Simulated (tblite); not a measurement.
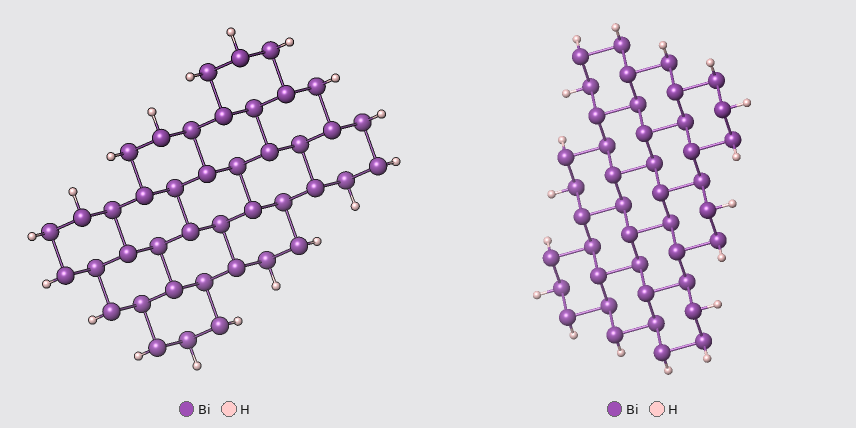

Both panels show the same species.

Geometry: a distorted geometry made from a computed force field structure, not a minimum.

Question: Count the atoms of each element.

Answer: Bi₄₂H₁₈, 60 atoms: 42 bismuth and 18 hydrogen.

Question: What is its SMILES?

Answer: [BiH]1[BiH][Bi]2[BiH][Bi]3[BiH][BiH][BiH][Bi]4[Bi]5[BiH][BiH][Bi]6[Bi]7[BiH][BiH][BiH][Bi]8[BiH][Bi]9[BiH][BiH][BiH][Bi]%10[Bi]%11[BiH][BiH][Bi]%12[Bi]([BiH]1)[Bi]2[Bi]([Bi]34)[Bi]1[Bi]%12[Bi]%11[Bi]([Bi]6[Bi]51)[Bi]([Bi]9%10)[Bi]87

Question: How many bonds of each kind are drawn?

Answer: 54 Bi–Bi, 18 Bi–H.

The GFN2-xTB geometry optimisation behind this (60 atoms in its input) needed 7.6 s of wall time on 8 threads of Intel Xeon Platinum 8488C, with a peak memory of 0.16 GiB. The host was shared with other jobs, which can slow a run.
